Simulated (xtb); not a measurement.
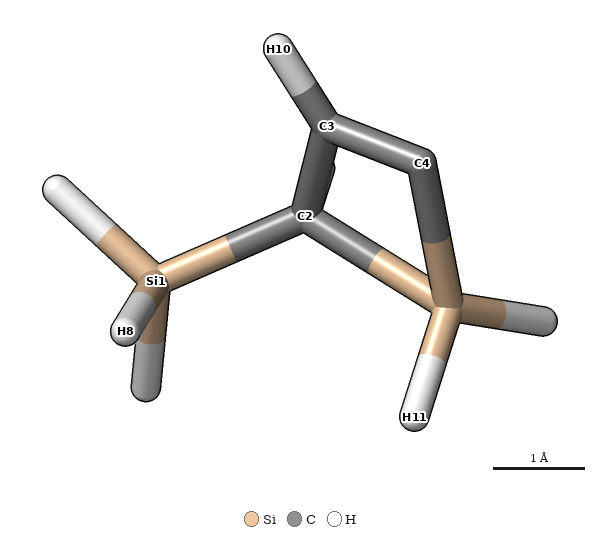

*The input geometry (stick view, seen at a tilt; atoms are numbered from 1 in the order of the input).*

Bond lengths as drawn: C–C 1.28 to 1.44 Å, C–H 1.07 to 1.12 Å, C–Si 1.79 to 1.96 Å and H–Si 1.39 to 1.62 Å.

C3H7Si2: geometry relaxation (part 1 of 4)

System: C3H7Si2, multiplicity 2.
Method: GFN1-xTB (xtb 6.7.1).

The input (coord)
```
$coord
     -2.006000973074     -0.799996657599      2.141418747165  si
      0.672099993484      0.443140776225      0.497716066704  c
      2.529341726028     -1.408337291639     -0.251182396485  c
      2.793960075259     -1.127920832005     -2.640363135850  c
      0.471921305103      1.709446252336     -2.974069872197  si
     -4.021979700086      1.444204293484      2.701439084198  h
     -1.330064835557     -2.082081346851      4.575688351863  h
     -3.260854708870     -2.865901948824      0.693019261684  h
      1.722542054380      1.792499715514      1.743121171877  h
      3.444668369013     -2.915299389721      0.722971420759  h
     -1.900856611500      1.175220676905     -3.950907100539  h
      1.154093538831      4.220608813045     -3.430004094286  h
$end
```

Machine: 1 thread of Intel Xeon @ 2.50GHz (Skylake/Cascade Lake), 189 GiB of memory available, shared host.

Command:
```bash
xtb coord -u 1 -o tight --gfn 1 -P 1 > xtb.out
```

What the program printed
```
* xtb version 6.7.1
   ID    Z sym.   atoms
    1   14 si     1, 5
    2    6 c      2-4
    3    1 h      6-12

           -------------------------------------------------
          |                Calculation Setup                |
           -------------------------------------------------

          program call               : xtb coord -u 1 -o tight --gfn 1 -P 1
          coordinate file            : coord
          omp threads                :                     1

molecular fragmentation (1/2 indicates fragments):
111111111212
# atoms in fragment 1/2:    10     2
 fragment masses (1/2) :       97.24        2.02
CMA distance (Bohr)    :   2.362
constraining FC (au)   :  0.0500

           -------------------------------------------------
          |                 G F N 1 - x T B                 |
           -------------------------------------------------

      * Hamiltonian:
        H0-scaling (s, p, d)           1.850000    2.250000    2.000000
        zeta-weighting                 0.000000
      * Dispersion:
        s8                             2.400000
        a1                             0.630000
        a2                             5.000000
        s9                             0.000000
      * Repulsion:
        kExp                           1.500000
        rExp                           1.000000
      * Coulomb:
        alpha                          2.000000
        third order                    atomic
        anisotropic                    false
      * Halogen bond correction:
        rad-scale                      1.300000
        damping                        0.440000

          ...................................................
          :                      SETUP                      :
          :.................................................:
          :  # basis functions                  46          :
          :  # atomic orbitals                  44          :
          :  # shells                           26          :
          :  # electrons                        27          :
          :  # halogen bonds                     0          :
          :  max. iterations                   250          :
          :  Hamiltonian                  GFN1-xTB          :
          :  restarted?                      false          :
          :  GBSA solvation                  false          :
          :  PC potential                    false          :
          :  electronic temp.          300.0000000     K    :
          :  accuracy                    1.0000000          :
          :  -> integral cutoff          0.2500000E+02      :
          :  -> integral neglect         0.1000000E-07      :
          :  -> SCF convergence          0.1000000E-05 Eh   :
          :  -> wf. convergence          0.2000000E-04 e    :
          :  Broyden damping             0.4000000          :
          :  net charge                          0          :
          :  unpaired electrons                  1          :
          ...................................................

 iter      E             dE          RMSdq      gap      omega  full diag
   1    -13.8135391 -0.138135E+02  0.760E+00    2.70       0.0  T
   2    -13.8410976 -0.275585E-01  0.458E+00    2.54       1.0  T
   3    -13.8341505  0.694708E-02  0.848E-01    2.54       1.0  T
   4    -13.8439009 -0.975032E-02  0.284E-01    2.52       1.0  T
   5    -13.8446619 -0.761006E-03  0.405E-02    2.54       1.0  T
   6    -13.8446851 -0.232627E-04  0.996E-03    2.54       2.9  T
   7    -13.8446853 -0.127909E-06  0.335E-03    2.54       8.6  T
   8    -13.8446853 -0.387982E-07  0.118E-03    2.54      24.5  T
   9    -13.8446853 -0.774871E-08  0.322E-04    2.54      89.7  T
  10    -13.8446853 -0.155230E-09  0.156E-04    2.54     185.0  T
  11    -13.8446853 -0.128832E-09  0.487E-05    2.54     592.3  T

   *** convergence criteria satisfied after 11 iterations ***

         #    Occupation            Energy/Eh            Energy/eV
      -------------------------------------------------------------
         1        2.0000           -0.6654584             -18.1080
       ...           ...                  ...                  ...
         8        2.0000           -0.4770596             -12.9815
         9        2.0000           -0.4643756             -12.6363
        10        2.0000           -0.4598642             -12.5135
        11        2.0000           -0.4489097             -12.2155
        12        2.0000           -0.4337051             -11.8017
        13        2.0000           -0.4184444             -11.3865
        14        1.0000           -0.3378151              -9.1924 (HOMO)
        15                         -0.2445416              -6.6543 (LUMO)
        16                         -0.2305758              -6.2743
        17                         -0.1866135              -5.0780
        18                         -0.1789772              -4.8702
        19                         -0.1721874              -4.6855
       ...                                ...                  ...
        44                          1.8289708              49.7688
      -------------------------------------------------------------
                  HL-Gap            0.0932735 Eh            2.5381 eV
             Fermi-level           -0.3346541 Eh           -9.1064 eV

 SCC (total)                   0 d,  0 h,  0 min,  0.112 sec
 SCC setup                      ...        0 min,  0.000 sec (  0.138%)
 Dispersion                     ...        0 min,  0.000 sec (  0.062%)
 classical contributions        ...        0 min,  0.000 sec (  0.028%)
 integral evaluation            ...        0 min,  0.044 sec ( 39.548%)
 iterations                     ...        0 min,  0.026 sec ( 23.606%)
 molecular gradient             ...        0 min,  0.040 sec ( 36.244%)
 printout                       ...        0 min,  0.000 sec (  0.348%)

         :::::::::::::::::::::::::::::::::::::::::::::::::::::
         ::                     SUMMARY                     ::
         :::::::::::::::::::::::::::::::::::::::::::::::::::::
         :: total energy             -13.642815413552 Eh    ::
         :: gradient norm              0.166755556841 Eh/a0 ::
         :: HOMO-LUMO gap              2.538101635027 eV    ::
         ::.................................................::
         :: SCC energy               -13.844685299037 Eh    ::
         :: -> electrostatic           0.008436206956 Eh    ::
         :: repulsion energy           0.206836556515 Eh    ::
         :: dispersion energy         -0.004966671030 Eh    ::
         :: halogen bond corr.         0.000000000000 Eh    ::
         :: add. restraining           0.000000000000 Eh    ::
         :: total charge              -0.000000000000 e     ::
         :::::::::::::::::::::::::::::::::::::::::::::::::::::

      -----------------------------------------------------------
     |                   =====================                   |
     |                        A N C O P T                        |
     |                   =====================                   |
     |               Approximate Normal Coordinate               |
     |                Rational Function Optimizer                |
      -----------------------------------------------------------
      -----------------------------------------------------------
     |                   =====================                   |
     |                        A N C O P T                        |
     |                   =====================                   |
     |               Approximate Normal Coordinate               |
     |                Rational Function Optimizer                |
      -----------------------------------------------------------

          ...................................................
          :                      SETUP                      :
          :.................................................:
          :   optimization level             tight          :
          :   max. optcycles                   200          :
          :   ANC micro-cycles                  20          :
          :   degrees of freedom                30          :
          :.................................................:
          :   RF solver                   davidson          :
          :   write xtbopt.log                true          :
          :   linear?                        false          :
          :   energy convergence         0.1000000E-05 Eh   :
          :   grad. convergence          0.8000000E-03 Eh/α :
          :   maxmium RF displ.          1.0000000          :
          :   Hlow (freq-cutoff)         0.1000000E-01      :
          :   Hmax (freq-cutoff)         5.0000000          :
          :   S6 in model hess.         20.0000000          :
          ...................................................

generating ANC from exact Hessian ...
Using Lindh-Hessian (1995)
 Shifting diagonal of input Hessian by    8.6812899257190206E-003
 Lowest  eigenvalues of input Hessian
    0.000000    0.000000    0.000000    0.000000    0.000000    0.000000
    0.010000    0.012226    0.014252    0.018038    0.018558    0.019250
    0.023534    0.024799    0.028294    0.036537    0.048302    0.050967
 Highest eigenvalues
    0.789791    0.818588    0.958454    1.109610    1.568586    1.864788

........................................................................
.............................. CYCLE    1 ..............................
........................................................................

 iter      E             dE          RMSdq      gap      omega  full diag
   1    -13.8446853 -0.138447E+02  0.100E-05    2.54       0.0  T
   2    -13.8446853 -0.600409E-12  0.264E-06    2.54   10939.9  T
   3    -13.8446853 -0.301981E-13  0.119E-06    2.54   24307.6  T
     SCC iter.                  ...        0 min,  0.008 sec
     gradient                   ...        0 min,  0.046 sec
 * total energy  :   -13.6428154 Eh     change       -0.1778311E-10 Eh
   gradient norm :     0.1667555 Eh/α   predicted     0.0000000E+00 (-100.00%)
   displ. norm   :     0.3467782 α      lambda       -0.4266367E-01
   maximum displ.:     0.1958507 α      in ANC's #20, #16, #9, ...

........................................................................
.............................. CYCLE    2 ..............................
........................................................................

 iter      E             dE          RMSdq      gap      omega  full diag
   1    -13.8435065 -0.138435E+02  0.264E-01    2.41       0.0  T
   2    -13.8440054 -0.498854E-03  0.120E-01    2.44       1.0  T
   3    -13.8440411 -0.357003E-04  0.517E-02    2.43       1.0  T
   4    -13.8440469 -0.585139E-05  0.115E-02    2.44       2.5  T
   5    -13.8440472 -0.274790E-06  0.720E-03    2.44       4.0  T
   6    -13.8440473 -0.124933E-06  0.155E-03    2.44      18.6  T
   7    -13.8440473 -0.340129E-07  0.336E-04    2.44      86.0  T
   8    -13.8440473 -0.206951E-09  0.665E-05    2.44     434.0  T
   9    -13.8440473 -0.140137E-10  0.114E-05    2.44    2538.6  T
     SCC iter.                  ...        0 min,  0.023 sec
     gradient                   ...        0 min,  0.039 sec
 * total energy  :   -13.6716159 Eh     change       -0.2880046E-01 Eh
   gradient norm :     0.0615629 Eh/α   predicted    -0.2389709E-01 ( -17.03%)
   displ. norm   :     0.3006944 α      lambda       -0.1028433E-01
   maximum displ.:     0.1207599 α      in ANC's #6, #4, #13, ...

........................................................................
.............................. CYCLE    3 ..............................
........................................................................

 iter      E             dE          RMSdq      gap      omega  full diag
   1    -13.8472001 -0.138472E+02  0.151E-01    2.38       0.0  T
   2    -13.8473796 -0.179501E-03  0.707E-02    2.39       1.0  T
   3    -13.8473969 -0.172950E-04  0.347E-02    2.39       1.0  T
   4    -13.8473991 -0.216459E-05  0.634E-03    2.39       4.6  T
   5    -13.8473995 -0.434270E-06  0.593E-03    2.39       4.9  T
   6    -13.8473997 -0.126284E-06  0.809E-04    2.39      35.7  T
   7    -13.8473997 -0.103183E-08  0.220E-04    2.39     131.3  T
   8    -13.8473997 -0.100181E-09  0.288E-05    2.39    1001.0  T
   9    -13.8473997 -0.310862E-11  0.680E-06    2.39    4246.4  T
     SCC iter.                  ...        0 min,  0.017 sec
     gradient                   ...        0 min,  0.031 sec
 * total energy  :   -13.6769832 Eh     change       -0.5367356E-02 Eh
   gradient norm :     0.0221216 Eh/α   predicted    -0.5607107E-02 (   4.47%)
   displ. norm   :     0.1199720 α      lambda       -0.1194005E-02
   maximum displ.:     0.0546916 α      in ANC's #8, #2, #16, ...

........................................................................
.............................. CYCLE    4 ..............................
........................................................................

 iter      E             dE          RMSdq      gap      omega  full diag
   1    -13.8445808 -0.138446E+02  0.475E-02    2.41       0.0  T
   2    -13.8445903 -0.945327E-05  0.242E-02    2.42       1.2  T
   3    -13.8445911 -0.889406E-06  0.969E-03    2.41       3.0  T
   4    -13.8445914 -0.228130E-06  0.265E-03    2.42      10.9  T
   5    -13.8445914 -0.113137E-07  0.952E-04    2.41      30.3  T
   6    -13.8445914 -0.431393E-08  0.403E-04    2.42      71.7  T
   7    -13.8445914 -0.688132E-09  0.924E-05    2.41     312.3  T
   8    -13.8445914 -0.250235E-10  0.772E-06    2.41    3738.1  T
     SCC iter.                  ...        0 min,  0.014 sec
     gradient                   ...        0 min,  0.033 sec
 * total energy  :   -13.6776223 Eh     change       -0.6390949E-03 Eh
   gradient norm :     0.0127462 Eh/α   predicted    -0.6055963E-03 (  -5.24%)
   displ. norm   :     0.0829715 α      lambda       -0.2740114E-03
   maximum displ.:     0.0456619 α      in ANC's #2, #4, #1, ...

........................................................................
.............................. CYCLE    5 ..............................
........................................................................
```

Timing: the xtb run behind this (12 atoms in its input) took 1.3 s on one thread of Intel Xeon at 2.5 GHz (Skylake/Cascade Lake). The machine was shared, so the time is rough.
